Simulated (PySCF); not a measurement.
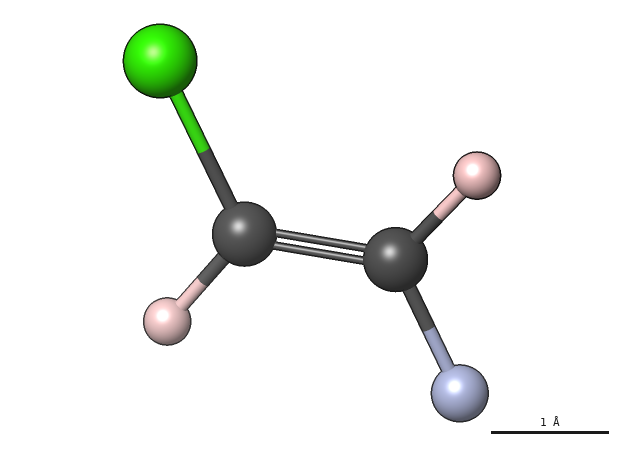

Double and triple bonds are drawn as two and three sticks. Colours: fluorine light blue, carbon dark grey, chlorine green, hydrogen pink.

The geometry was computed by an optimisation with PBE0-D3(BJ)/def2-SVP. No frequency run is at hand to confirm it as a minimum.

### Give the formula.

C2H2ClF, 6 atoms: 2 carbon, 2 hydrogen, 1 chlorine and 1 fluorine.

### Which point group does it belong to?

Cs.

### Name functional groups in it.

Among them: alkene, C–F bond, C–Cl bond.

### What is its SMILES?

F/C=C/Cl

The PBE0-D3(BJ)/def2-SVP geometry optimisation behind this (6 atoms in its input) took 7.4 s of wall time on one thread of Arm Neoverse V1, with a peak memory of 0.3 GiB. The host was shared with other jobs, which can slow a run.
